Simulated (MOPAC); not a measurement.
**BSiH$_{3}$BrOF (charge +1): single-point calculation**

- system: BSiH$_{3}$BrOF, charge +1, multiplicity 2
- method: AM1, unrestricted (MOPAC 23.2.5)

The geometry was optimised with AM1.

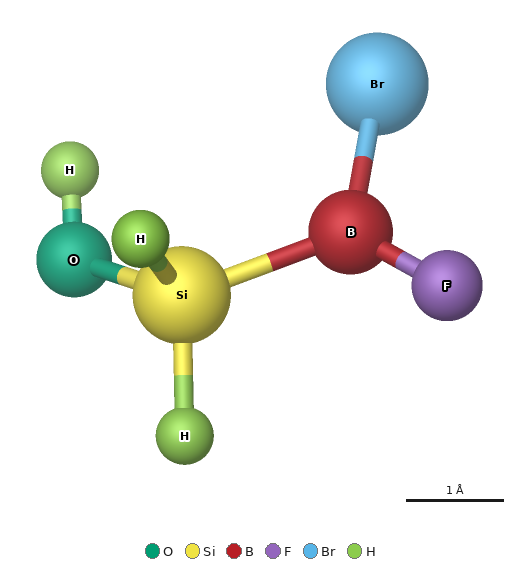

*The structure as given in the input (ball-and-stick view, seen at a tilt).*

Bond lengths as drawn: B–Br 1.93 Å, B–F 1.30 Å, B–Si 1.88 Å, H–O 0.95 Å, H–Si 1.46 Å and O–Si 1.76 Å.

The input (job.mop):
```
AM1 DISP UHF CHARGE=1 1SCF THREADS=1 AUX(PRECISION=6)
BBrFH3OSi, AM1

O     -0.033898 1     0.170231 1     1.854838 1
Si     0.581067 1    -0.371638 1     0.294525 1
B     -0.523886 1     0.036113 1    -1.172772 1
F     -0.442749 1    -0.661182 1    -2.268340 1
Br    -1.730502 1     1.533352 1    -1.045096 1
H     -0.260814 1     1.093493 1     1.884533 1
H      1.857760 1     0.246946 1    -0.042101 1
H      0.721551 1    -1.816621 1     0.411984 1
```

Launched with:
```bash
mopac job.mop
```

The program's output:
```
MOPAC v23.2.5
AM1 CALCULATION RESULTS

 *  AM1        - The AM1 Hamiltonian to be used
 *  UHF        - UNRESTRICTED HARTREE-FOCK CALCULATION
 *
 *
 *
 *                 CHARGE ON SYSTEM = +1
 *
 *
 *
 *  1SCF       - DO 1 SCF AND THEN STOP
 *  THREADS=1  - MULTI-THREADING NOT USED
 *  AUX        - OUTPUT AUXILIARY INFORMATION
 *  DISP       - PRINT DISPERSION AND HYDROGEN BOND ENERGIES
AM1 DISP UHF CHARGE=1 1SCF THREADS=1 AUX(PRECISION=6)
 BBrFH3OSi, AM1

   ATOM   CHEMICAL          X               Y               Z
  NUMBER   SYMBOL      (ANGSTROMS)     (ANGSTROMS)     (ANGSTROMS)

     1       O         -0.03389800  *   0.17023100  *   1.85483800  *
     2      Si          0.58106700  *  -0.37163800  *   0.29452500  *
     3       B         -0.52388600  *   0.03611300  *  -1.17277200  *
     4       F         -0.44274900  *  -0.66118200  *  -2.26834000  *
     5      Br         -1.73050200  *   1.53335200  *  -1.04509600  *
     6       H         -0.26081400  *   1.09349300  *   1.88453300  *
     7       H          1.85776000  *   0.24694600  *  -0.04210100  *
     8       H          0.72155100  *  -1.81662100  *   0.41198400  *

          CARTESIAN COORDINATES

    NO.       ATOM           X           Y           Z

     1         O         -0.0339      0.1702      1.8548
     2        Si          0.5811     -0.3716      0.2945
     3         B         -0.5239      0.0361     -1.1728
     4         F         -0.4427     -0.6612     -2.2683
     5        Br         -1.7305      1.5334     -1.0451
     6         H         -0.2608      1.0935      1.8845
     7         H          1.8578      0.2469     -0.0421
     8         H          0.7216     -1.8166      0.4120

           Empirical Formula: H3 O Si B F Br  =     8 atoms

      MOLECULAR POINT GROUP   :   C1

          UHF CALCULATION, NO. OF ALPHA ELECTRONS =   15
                           NO. OF BETA  ELECTRONS =   14

 -------------------------------------------------------------------------------
 AM1 DISP UHF CHARGE=1 1SCF THREADS=1 AUX(PRECISION=6)
 BBrFH3OSi, AM1

     1SCF WAS SPECIFIED, SO BFGS WAS NOT USED
     SCF FIELD WAS ACHIEVED

                              AM1 CALCULATION

          FINAL HEAT OF FORMATION =         69.67727 KCAL/MOL =     291.52968 KJ/MOL

          TOTAL ENERGY            =     -31051.38160 KCAL/MOL = ELECTRONIC ENERGY + CORE-CORE REPULSION
          ENERGY OF ATOMS         =      31121.05886 KCAL/MOL
                              SUM =         69.67727 KCAL/MOL
          DISPERSION ENERGY       =          0.00000 KCAL/MOL
                              SUM =         69.67727 KCAL/MOL = FINAL HEAT OF FORMATION

          TOTAL ENERGY            =      -1346.51535 EV
          ELECTRONIC ENERGY       =      -3210.83519 EV
          CORE-CORE REPULSION     =       1864.31984 EV
          COSMO AREA              =        133.95 SQUARE ANGSTROMS
          COSMO VOLUME            =        127.07 CUBIC ANGSTROMS

          IONIZATION POTENTIAL    =         16.566954 EV
          ALPHA SOMO LUMO (EV)    =        -16.652 -6.981
          BETA  SOMO LUMO (EV)    =        -16.567 -9.542
          NO. OF ALPHA ELECTRONS  =         15
          NO. OF BETA  ELECTRONS  =         14
          MOLECULAR WEIGHT        =        156.8210         POINT GROUP:  C1

          MOLECULAR DIMENSIONS (Angstroms)

            Atom       Atom       Distance
            H     6    F     4     4.51202
           Br     5    H     8     4.39763
            H     7    H     8     2.08691

          SCF CALCULATIONS        =          1

          WALL-CLOCK TIME         =      0.023 SECONDS
          COMPUTATION TIME        =      0.019 SECONDS

   ATOM   CHEMICAL          X               Y               Z
  NUMBER   SYMBOL      (ANGSTROMS)     (ANGSTROMS)     (ANGSTROMS)

     1       O         -0.03389800  *   0.17023100  *   1.85483800  *
     2      Si          0.58106700  *  -0.37163800  *   0.29452500  *
     3       B         -0.52388600  *   0.03611300  *  -1.17277200  *
     4       F         -0.44274900  *  -0.66118200  *  -2.26834000  *
     5      Br         -1.73050200  *   1.53335200  *  -1.04509600  *
     6       H         -0.26081400  *   1.09349300  *   1.88453300  *
     7       H          1.85776000  *   0.24694600  *  -0.04210100  *
     8       H          0.72155100  *  -1.81662100  *   0.41198400  *

                             CARTESIAN COORDINATES

   1    O       -0.033898000     0.170231000     1.854838000
   2   Si        0.581067000    -0.371638000     0.294525000
   3    B       -0.523886000     0.036113000    -1.172772000
   4    F       -0.442749000    -0.661182000    -2.268340000
   5   Br       -1.730502000     1.533352000    -1.045096000
   6    H       -0.260814000     1.093493000     1.884533000
   7    H        1.857760000     0.246946000    -0.042101000
   8    H        0.721551000    -1.816621000     0.411984000

           Empirical Formula: H3 O Si B F Br  =     8 atoms

      MOLECULAR POINT GROUP   :   C1

          ALPHA EIGENVALUES
 -57.73350 -41.01608 -40.03815 -28.76678 -23.86878 -23.32788 -22.98629 -22.73225
 -20.29679 -19.03441 -18.77472 -18.51829 -18.42972 -17.19811 -16.65205  -6.98145
  -5.84643  -4.77487  -4.17982  -3.63041  -3.50424  -1.06138   0.74361

           BETA EIGENVALUES
 -57.46702 -40.92808 -38.41127 -28.25276 -23.59013 -23.20419 -22.73441 -22.24365
 -20.06095 -18.61436 -18.44309 -17.93645 -17.15883 -16.56695  -9.54187  -6.72978
  -5.73193  -4.40024  -4.15694  -3.58178  -3.46839  -0.77441   0.75905

              NET ATOMIC CHARGES AND DIPOLE CONTRIBUTIONS

  ATOM NO.   TYPE          CHARGE      No. of ELECS.   s-Pop       p-Pop
    1          O          -0.499165        6.4992     1.85751     4.64165
    2         Si           1.126638        2.8734     0.86576     2.00760
    3          B           0.029009        2.9710     1.40162     1.56938
    4          F          -0.004822        7.0048     1.87422     5.13060
    5         Br           0.319737        6.6803     1.97472     4.70555
    6          H           0.249160        0.7508     0.75084
    7          H          -0.132439        1.1324     1.13244
    8          H          -0.088119        1.0881     1.08812
 DIPOLE           X         Y         Z       TOTAL
 POINT-CHG.     2.817    -1.252     0.573     3.136
 HYBRID        -0.723     0.506    -1.287     1.560
 SUM            2.095    -0.747    -0.715     2.336

          ATOMIC ORBITAL ELECTRON POPULATIONS

     Atom    s        px        py        pz
    1  O   1.85751   1.82344   1.33516   1.48305
    2 Si   0.86576   0.66443   0.84368   0.49949
    3  B   1.40162   0.42625   0.46126   0.68186
    4  F   1.87422   1.81527   1.72121   1.59411
    5 Br   1.97472   1.54757   1.60225   1.55573
    6  H   0.75084
    7  H   1.13244
    8  H   1.08812

                    (SZ)    =    0.500000
                    (S**2)  =    0.760589

          ATOMIC ORBITAL SPIN POPULATIONS

    Atom   Total    s     px     py     pz
         Atomic
    1  O  0.0236  0.001  0.019  0.001  0.003
    2 Si  0.0223 -0.010  0.021 -0.004  0.015
    3  B  0.0914  0.033  0.032 -0.008  0.035
    4  F  0.0661  0.001  0.016 -0.003  0.053
    5 Br  0.7517 -0.001  0.271  0.078  0.404
    6  H -0.0000 -0.000
    7  H  0.0226  0.023
    8  H  0.0223  0.022

 *                    *
 * JOB ENDED NORMALLY *
 *                    *

 TOTAL JOB TIME:             0.03 SECONDS

 == MOPAC DONE ==
```

Key numbers:

| quantity | value |
| --- | --- |
| outcome | converged |
| total energy | −49.483526 hartree |
| dispersion energy | 0.000000 hartree |
| heat of formation | 69.68 kcal/mol |
| basis functions | 23 |
| ⟨S²⟩ | 0.761 |
| hardware | 1 thread of Arm Neoverse N1, 16 GiB of memory available, shared host |
| peak memory | 0.073 GiB |

Remarks:

MOPAC's energies along a path are heats of formation.
